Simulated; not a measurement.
# C3H9O4P (SMILES O=P(OC)(OC)OC): a chain of runs, part 2 of 2

The steps go on from the part before.

**5. The doublet cation: a structure relaxation at UHF/STO-3G (run 4)**

Contents of input.yaml:

```yaml
crystal:
  periodic: [false, false, false]
  atoms:
    - {symbol: O, position_ang: [0.063686, -0.280640, 2.162754]}
    - {symbol: P, position_ang: [0.279668, -0.112844, 0.622286]}
    - {symbol: O, position_ang: [1.559838, -0.957179, -0.037932]}
    - {symbol: C, position_ang: [1.763046, -0.737032, -1.441563]}
    - {symbol: O, position_ang: [0.576212, 1.423459, 0.028271]}
    - {symbol: C, position_ang: [-0.111715, 2.448353, 0.756747]}
    - {symbol: O, position_ang: [-1.006425, -0.528446, -0.371482]}
    - {symbol: C, position_ang: [-1.776481, -1.626248, 0.135251]}
    - {symbol: H, position_ang: [0.872346, -0.973521, -2.031895]}
    - {symbol: H, position_ang: [2.057085, 0.294126, -1.659056]}
    - {symbol: H, position_ang: [2.571228, -1.400295, -1.756353]}
    - {symbol: H, position_ang: [0.051012, 2.371564, 1.836711]}
    - {symbol: H, position_ang: [-1.190874, 2.427585, 0.570400]}
    - {symbol: H, position_ang: [0.275965, 3.409858, 0.414440]}
    - {symbol: H, position_ang: [-2.692345, -1.687435, -0.455932]}
    - {symbol: H, position_ang: [-1.243362, -2.578431, 0.040258]}
    - {symbol: H, position_ang: [-2.048872, -1.492875, 1.187114]}
basis:
  gaussian:
    orbitals: STO-3G
total_charge: 1
magnetization:
  spin_polarized: true
  initial_magnetization: 1
hamiltonian:
  xc: hf
relax: {}
```

Command:

```console
dft run input.yaml --threads 1 --pin off --max-ram 3480MiB --events-out events.jsonl --progress --plain --runs-dir runs
```

Output, shortened:

```text
Warning: RAYON_NUM_THREADS=1 ignored (pool sized by the plan → 1); use --threads N
[...]
Functional definition: HF
  name "HF"
[...]
799 factors; integrals over basis functions are off by at most 9.7e-6 eV
[...]
mean field -20395.07558503 eV, -749.5052034710 hartree, gradient 1.6e-9 eV, S^2 0.759136; 2 other end points of the search recorded, 0 dependent functions left out
[...]
reference -20395.07558503 eV, -749.5052034710 hartree; 37, 36 occupied and 16, 17 virtual orbitals, 799 factors
relax step   1: F+E_penalty+E_count = -20395.07558503 eV  Δ(F+E_penalty+E_count) = +0.000e0 eV  max|allowed force component| = 9.827e0 eV/Å  Δτ_max = 0.0000 Å  (388 SCF iters, accepted)
[...]
relax step   3: F+E_penalty+E_count = -20395.93818464 eV  Δ(F+E_penalty+E_count) = -2.285e-1 eV  max|allowed force component| = 1.782e0 eV/Å  Δτ_max = 0.2000 Å  (59 SCF iters, accepted)
[...]
Atom 7 at    -1.825445    -1.636654     0.193394 Å, force    -0.002484    -0.004508    -0.001081 eV/Å
Atom 8 at     1.014866    -0.736443    -2.183038 Å, force     0.007302    -0.000112     0.004318 eV/Å
Atom 9 at     2.340917     0.197889    -1.420455 Å, force    -0.003311    -0.007731     0.002429 eV/Å
Atom 10 at     2.535022    -1.549735    -1.725103 Å, force    -0.002464     0.004494     0.000144 eV/Å
Atom 11 at    -0.155771     2.508416     1.782137 Å, force    -0.000736    -0.000796    -0.002165 eV/Å
Atom 12 at    -1.195521     2.389024     0.324923 Å, force     0.001509    -0.002989    -0.000197 eV/Å
Atom 13 at     0.240037     3.446385     0.320434 Å, force     0.001553    -0.000321    -0.000195 eV/Å
Atom 14 at    -2.839057    -1.617786    -0.213631 Å, force     0.002957     0.000350     0.002291 eV/Å
Atom 15 at    -1.230681    -2.372711    -0.356435 Å, force     0.000191     0.001450     0.001386 eV/Å
Atom 16 at    -1.868451    -1.911605     1.252031 Å, force    -0.000060     0.002051    -0.002596 eV/Å
Dipole moment:    -0.141946     0.014035    -0.054117 e Å
```

Wall time 29 s (1 thread of AMD EPYC 9R45 (Zen 5), shared host); peak memory 0.21 GiB.

The path in brief:

```tsv
step	energy from the first frame kept (eV)	largest force (eV/Å)
1	0.0000	9.9996
2	-0.6341	4.9140
3	-0.8626	1.8160
4	-0.9136	0.7045
5	-0.9381	0.1092
6	-0.9406	0.0464
7	-0.9412	0.1743
8	-0.9421	0.0614
9	-0.9425	0.0079
10	-0.9428	0.0109
11	-0.9428	0.0088
```

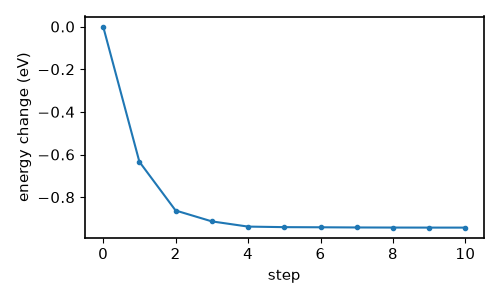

Energy along the run.

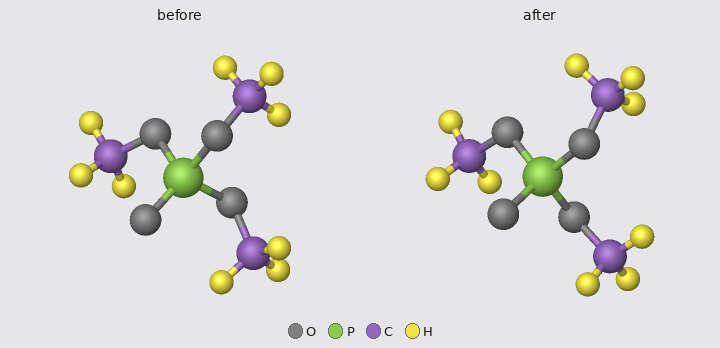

Before and after, at one scale.

After the run. Bond lengths: O1–P2 1.713 Å, P2–O3 1.659 Å, O3–C4 1.456 Å, P2–O5 1.654 Å, O5–C6 1.454 Å, P2–O7 1.658 Å, O7–C8 1.454 Å, C4–H9 1.095 Å, C4–H10 1.094 Å, C4–H11 1.093 Å, C6–H12 1.095 Å, C6–H13 1.094 Å, C6–H14 1.092 Å, C8–H15 1.092 Å, C8–H16 1.094 Å, C8–H17 1.095 Å. Some angles: O1–P2–O3 103.6°, O1–P2–O5 112.8°, O1–P2–O7 109.7°, O3–P2–O5 109.4°, O3–P2–O7 113.8°, O5–P2–O7 107.6°, P2–O3–C4 114.6°, P2–O5–C6 114.7°, P2–O7–C8 114.5°, O3–C4–H9 111.4°.

**6. A geometry optimisation at HF/3-21G (run 5)**

Contents of molecule.yaml:

```yaml
crystal:
  periodic: [false, false, false]
  atoms:
    - {symbol: O, position_ang: [0.241710, -0.390440, 2.068480]}
    - {symbol: P, position_ang: [0.337860, -0.115170, 0.641090]}
    - {symbol: O, position_ang: [1.505940, -0.899910, -0.065030]}
    - {symbol: C, position_ang: [1.770940, -0.743630, -1.455030]}
    - {symbol: O, position_ang: [0.623810, 1.372590, 0.195530]}
    - {symbol: C, position_ang: [-0.194220, 2.416220, 0.718540]}
    - {symbol: O, position_ang: [-0.983020, -0.434210, -0.187110]}
    - {symbol: C, position_ang: [-1.764600, -1.568850, 0.180720]}
    - {symbol: H, position_ang: [0.862400, -0.892080, -2.042970]}
    - {symbol: H, position_ang: [2.176090, 0.249760, -1.654230]}
    - {symbol: H, position_ang: [2.506450, -1.501310, -1.719510]}
    - {symbol: H, position_ang: [-0.244580, 2.351100, 1.806860]}
    - {symbol: H, position_ang: [-1.199730, 2.356230, 0.296220]}
    - {symbol: H, position_ang: [0.270340, 3.355850, 0.425450]}
    - {symbol: H, position_ang: [-2.722950, -1.468490, -0.326220]}
    - {symbol: H, position_ang: [-1.276310, -2.491000, -0.144100]}
    - {symbol: H, position_ang: [-1.910120, -1.596660, 1.261330]}
basis:
  gaussian:
    orbitals: 3-21G.json
hamiltonian:
  xc: hf
relax:
  f_tol: 0.002
output:
  orbitals: {seedname: orbitals}
```

The basis set 3-21G is read from a file made from the Basis Set Exchange's data (not shown).

Command:

```console
dft run molecule.yaml --threads 1 --pin off --max-ram 3480MiB --events-out events.jsonl --progress --plain --runs-dir runs
```

Output, shortened:

```text
Warning: RAYON_NUM_THREADS=1 ignored (pool sized by the plan → 1); use --threads N
[...]
Functional definition: HF
  name "HF"
[...]
1130 factors; integrals over basis functions are off by at most 5.3e-4 eV
[...]
mean field -20544.07877375 eV, -754.9809696587 hartree, gradient 5.5e-5 eV, S^2 0.000000; 0 other end points of the search recorded, 0 dependent functions left out
[...]
reference -20544.07877375 eV, -754.9809696587 hartree; 37, 37 occupied and 57, 57 virtual orbitals, 1130 factors
relax step   1: F+E_penalty+E_count = -20544.07877375 eV  Δ(F+E_penalty+E_count) = +0.000e0 eV  max|allowed force component| = 5.081e0 eV/Å  Δτ_max = 0.0000 Å  (37 SCF iters, accepted)
[...]
relax step  16: F+E_penalty+E_count = -20544.55347049 eV  Δ(F+E_penalty+E_count) = -5.786e-4 eV  max|allowed force component| = 1.109e-1 eV/Å  Δτ_max = 0.0947 Å  (38 SCF iters, accepted)
[...]
Atom 7 at    -1.911457    -1.676695     0.390805 Å, force     0.000262    -0.001041    -0.000259 eV/Å
Atom 8 at     2.047698     0.276851    -1.715993 Å, force    -0.000176    -0.000096     0.000216 eV/Å
Atom 9 at     2.921956    -0.872328    -0.691096 Å, force    -0.000035     0.000138    -0.000131 eV/Å
Atom 10 at     2.103440    -1.441256    -2.150270 Å, force     0.000249     0.000233    -0.000016 eV/Å
Atom 11 at    -0.205234     2.765428     1.444119 Å, force     0.000263    -0.000306    -0.000238 eV/Å
Atom 12 at    -1.451245     2.241196     0.300466 Å, force     0.000690     0.000207    -0.000246 eV/Å
Atom 13 at    -0.152176     3.324335    -0.231489 Å, force    -0.000373    -0.000460     0.000227 eV/Å
Atom 14 at    -2.965161    -1.507158     0.253768 Å, force    -0.000459    -0.000275     0.000509 eV/Å
Atom 15 at    -1.492243    -2.185376    -0.463173 Å, force    -0.000109    -0.000520    -0.000006 eV/Å
Atom 16 at    -1.742501    -2.253957     1.288400 Å, force    -0.000723    -0.000431    -0.000296 eV/Å
Dipole moment:    -0.336519     0.125076    -0.706966 e Å
```

It took 73 s on 1 thread of AMD EPYC 9R45 (Zen 5), shared host; peak memory 0.23 GiB.

Step by step:

```tsv
step	energy from the first frame kept (eV)	largest force (eV/Å)
1	0.0000	5.1809
4	-0.4504	0.0727
7	-0.4527	0.5216
10	-0.4660	0.0678
13	-0.4710	0.2251
16	-0.4747	0.1223
19	-0.4720	0.4630
22	-0.4788	0.0781
25	-0.4797	0.0184
28	-0.4832	0.0858
31	-0.4827	0.3595
34	-0.4880	0.1553
37	-0.4920	0.1738
40	-0.4976	0.1036
43	-0.5029	0.1200
46	-0.5048	0.0410
49	-0.5055	0.0912
52	-0.5096	0.1659
55	-0.5158	0.1158
58	-0.5171	0.0172
61	-0.5171	0.0021
```

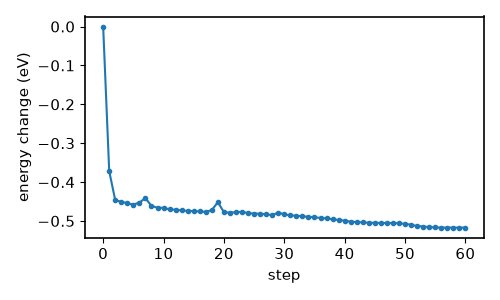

Energy along the run.

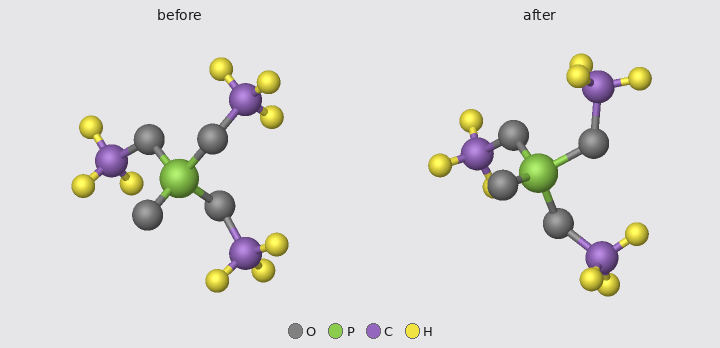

Before and after, at one scale.

After the run. Bond lengths: O1–P2 1.527 Å, P2–O3 1.620 Å, O3–C4 1.454 Å, P2–O5 1.620 Å, O5–C6 1.454 Å, P2–O7 1.620 Å, O7–C8 1.454 Å, C4–H9 1.079 Å, C4–H10 1.080 Å, C4–H11 1.076 Å, C6–H12 1.080 Å, C6–H13 1.079 Å, C6–H14 1.076 Å, C8–H15 1.076 Å, C8–H16 1.079 Å, C8–H17 1.080 Å. Some angles: O1–P2–O3 116.2°, O1–P2–O5 116.2°, O1–P2–O7 116.2°, O3–P2–O5 101.9°, O3–P2–O7 101.9°, O5–P2–O7 101.9°, P2–O3–C4 123.8°, P2–O5–C6 123.8°, P2–O7–C8 123.8°, O3–C4–H9 109.7°.

**7. The harmonic vibrations at HF/3-21G (run 6)**

Contents of in.yaml:

```yaml
crystal:
  periodic: [false, false, false]
  atoms:
    - {symbol: O, position_ang: [0.939162, -0.348141, 1.972346]}
    - {symbol: P, position_ang: [0.290589, -0.107949, 0.610432]}
    - {symbol: O, position_ang: [0.840322, -1.013927, -0.614464]}
    - {symbol: C, position_ang: [2.069161, -0.734061, -1.339997]}
    - {symbol: O, position_ang: [0.426105, 1.388912, 0.006752]}
    - {symbol: C, position_ang: [-0.411572, 2.504971, 0.415985]}
    - {symbol: O, position_ang: [-1.306834, -0.360844, 0.523429]}
    - {symbol: C, position_ang: [-1.911457, -1.676695, 0.390805]}
    - {symbol: H, position_ang: [2.047698, 0.276851, -1.715993]}
    - {symbol: H, position_ang: [2.921956, -0.872328, -0.691096]}
    - {symbol: H, position_ang: [2.103440, -1.441256, -2.150270]}
    - {symbol: H, position_ang: [-0.205234, 2.765428, 1.444119]}
    - {symbol: H, position_ang: [-1.451245, 2.241196, 0.300466]}
    - {symbol: H, position_ang: [-0.152176, 3.324335, -0.231489]}
    - {symbol: H, position_ang: [-2.965161, -1.507158, 0.253768]}
    - {symbol: H, position_ang: [-1.492243, -2.185376, -0.463173]}
    - {symbol: H, position_ang: [-1.742501, -2.253957, 1.288400]}
basis:
  gaussian: {orbitals: 3-21G.json}
hamiltonian: {xc: hf}
phonons: {temperatures: {t_min: 298.15, t_max: 298.15, t_step: 1}}
```

The basis set 3-21G is read from a file made from the Basis Set Exchange's data (not shown).

Command:

```console
dft run in.yaml --threads 1 --pin off --max-ram 3480MiB --events-out events.jsonl --progress --plain --runs-dir runs
```

Output, shortened:

```text
Warning: RAYON_NUM_THREADS=1 ignored (pool sized by the plan → 1); use --threads N
Functional definition: HF
  name "HF"
[...]
1130 factors; integrals over basis functions are off by at most 5.5e-4 eV
[...]
mean field -20544.59571944 eV, -754.9999670624 hartree, gradient 5.3e-5 eV, S^2 0.000000; 0 other end points of the search recorded, 0 dependent functions left out
[...]
reference -20544.59571944 eV, -754.9999670624 hartree; 37, 37 occupied and 57, 57 virtual orbitals, 1130 factors
[...]
1130 factors; integrals over basis functions are off by at most 5.5e-4 eV
[...]
mean field -20544.59567202 eV, -754.9999653197 hartree, gradient 5.2e-6 eV, S^2 0.000000; 0 other end points of the search recorded, 0 dependent functions left out
[...]
reference -20544.59567202 eV, -754.9999653197 hartree; 37, 37 occupied and 57, 57 virtual orbitals, 1130 factors
[...]
Atom 7 at    -1.911457    -1.676695     0.390805 Å, force     0.000231    -0.000934    -0.000287 eV/Å
Atom 8 at     2.047698     0.276851    -1.715993 Å, force    -0.000174     0.000066     0.000130 eV/Å
Atom 9 at     2.921956    -0.872328    -0.691096 Å, force     0.000083     0.000137    -0.000105 eV/Å
Atom 10 at     2.103440    -1.441256    -2.150270 Å, force     0.000363     0.000142    -0.000051 eV/Å
Atom 11 at    -0.205234     2.765428     1.444119 Å, force     0.000250    -0.000316    -0.000218 eV/Å
Atom 12 at    -1.451245     2.241196     0.300466 Å, force     0.000670     0.000208    -0.000256 eV/Å
Atom 13 at    -0.152176     3.324335    -0.231489 Å, force    -0.000379    -0.000441     0.000226 eV/Å
Atom 14 at    -2.965161    -1.507158     0.253768 Å, force    -0.000452    -0.000307     0.000500 eV/Å
Atom 15 at    -1.492243    -2.185376    -0.463173 Å, force    -0.000061    -0.000616    -0.000095 eV/Å
Atom 16 at    -1.742501    -2.253957     1.288400 Å, force    -0.000741    -0.000424    -0.000200 eV/Å
Dipole moment:    -0.336520     0.125075    -0.706961 e Å
[...]
```

Wall time 1.7 min (1 thread of AMD EPYC 9R45 (Zen 5), shared host); peak memory 0.23 GiB.

**8. What came out**

What follows sums up all 2 parts.

| quantity | value |
| --- | --- |
| run 1, HF/STO-3G: total energy at the end | -749.65789 Eh |
| run 1, HF/STO-3G: dipole moment | 2.17 D |
| run 1, HF/STO-3G: HOMO energy | -7.51 eV |
| run 1, HF/STO-3G: LUMO energy | 10.25 eV |
| run 1, HF/STO-3G: HOMO–LUMO gap | 17.76 eV |
| run 2, HF/STO-3G: largest force on an atom | 0.002 eV/Å |
| run 2, HF/STO-3G: lowest harmonic wavenumber | 39 cm⁻¹ |
| run 2, HF/STO-3G: highest harmonic wavenumber | 3714 cm⁻¹ |
| run 2, HF/STO-3G: zero-point energy | 405.2 kJ/mol |
| doublet cation, run 3: total energy | -749.50518 Eh |
| doublet cation, run 3: ⟨S²⟩ | 0.759 |
| doublet cation, run 4: total energy at the end | -749.53985 Eh |
| doublet cation, run 4: ⟨S²⟩ | 0.763 |
| run 5, HF/3-21G: total energy at the end | -754.99997 Eh |
| run 5, HF/3-21G: dipole moment | 3.81 D |
| run 5, HF/3-21G: HOMO energy | -11.52 eV |
| run 5, HF/3-21G: LUMO energy | 6.02 eV |
| run 5, HF/3-21G: HOMO–LUMO gap | 17.54 eV |
| run 6, HF/3-21G: largest force on an atom | 0.002 eV/Å |
| run 6, HF/3-21G: lowest harmonic wavenumber | 59 cm⁻¹ |
| run 6, HF/3-21G: highest harmonic wavenumber | 3338 cm⁻¹ |
| run 6, HF/3-21G: zero-point energy | 377.5 kJ/mol |
| vertical ionisation energy (to the doublet cation) | 4.155 eV |
| adiabatic ionisation energy (to the doublet cation, no zero-point term) | 3.212 eV |

**Reading.** Removing an electron at fixed nuclei costs 4.16 eV (96 kcal/mol). In a minimal basis such a difference can be off by several eV, whatever the method. The adiabatic ionisation energy (to the doublet cation, no zero-point term) is 3.21 eV (310 kJ/mol). The optimisation (run 1, HF/STO-3G) took 15 steps and changed the energy by -0.798 eV. All 45 modes (run 2, HF/STO-3G) are real, so the shape is a minimum at this level. The optimisation (doublet cation, run 4) took 10 steps and changed the energy by -0.943 eV.
